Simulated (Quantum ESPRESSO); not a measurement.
# Band structure of BaClF

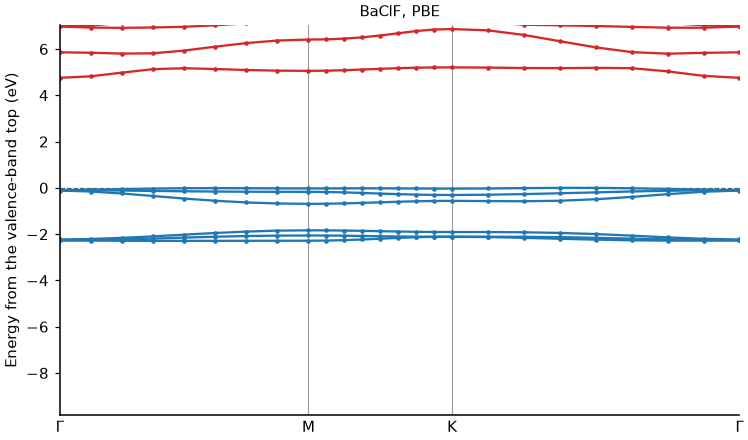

A single layer of BaClF with a hexagonal cell, 3.0 Å from its lowest to its highest nuclei, a = 4.202 Å in the plane. These bands were computed with PBE in Quantum ESPRESSO (a plane-wave cutoff of 980 eV). Dots are the computed points. Zero is the top of the valence band.

Along this path the valence-band top lies between K and Γ (about 37 % of the way from K) and the conduction-band bottom at Γ. That makes an indirect gap of 4.75 eV. Vertical transitions start at 4.86 eV, at Γ. Another maximum, between M and Γ (about 37 % of the way from M), lies only 12 meV lower. The uppermost set of filled bands, three in number, spans 0.7 eV on these lines. A gap of 1.1 eV parts them from the next set. Gaps from PBE tend to fall short of measured ones, often by a third or more. The run leaves out spin–orbit coupling, which splits some of these bands by up to a few tenths of an eV.

| point | highest filled (eV) | lowest empty (eV) | difference (eV) |
| --- | --- | --- | --- |
| Γ | −0.10 | 4.75 | 4.86 |
| M | −0.03 | 5.06 | 5.08 |
| K | −0.03 | 5.21 | 5.24 |

Wall times in the study that this comes from, which may hold more runs than are used here (Quantum ESPRESSO's pw.x, PBE, BaClF, 3 atoms, cutoff 72 Ry), all on 4 MPI ranks of Arm Neoverse V1, shared host:

| run | k-mesh | wall time |
| --- | --- | --- |
| SCF | 9×9×1 | 22 s |
| bands at fixed density | – | 17 s |

Each time is that of one step. Some steps read the files of earlier runs, which need not all be listed here.

[This study's Quantum ESPRESSO runs used version 7.5.]
